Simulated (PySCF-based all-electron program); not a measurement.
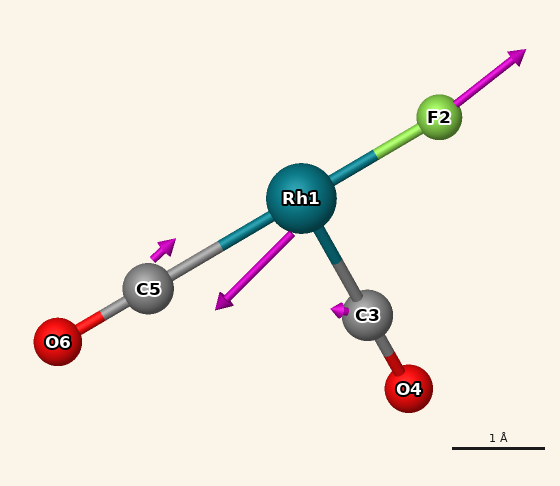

Arrows show the forces on the atoms, 0.2 Å of arrow for 1 eV/Å; forces under a tenth of the largest aren't drawn. Charge 0, singlet. Level of theory: PBE, all-electron, scalar-relativistic (Koelling-Harmon), large uncontracted Gaussian sets (PySCF-based all-electron program).

### On which atom is the force largest, and how large is it?

On Rh1: 6.05 eV/Å.

### Along which bond is the force strongest?

Rh1–F2, now 1.755 Å: the forces push its atoms apart, so a first step downhill lengthens it.

List the force components in the frame of the picture (x right, y up, z towards the viewer), in eV/Å.

```json
{"atom": "Rh1", "Fx": "−4.23", "Fy": "−4.22", "Fz": "−0.96"}
{"atom": "F2", "Fx": "3.88", "Fy": "3.05", "Fz": "0.37"}
{"atom": "C3", "Fx": "−0.92", "Fy": "0.16", "Fz": "0.47"}
{"atom": "O4", "Fx": "0.15", "Fy": "0.03", "Fz": "−0.04"}
{"atom": "C5", "Fx": "1.29", "Fy": "1.19", "Fz": "0.23"}
{"atom": "O6", "Fx": "−0.16", "Fy": "−0.20", "Fz": "−0.06"}
```
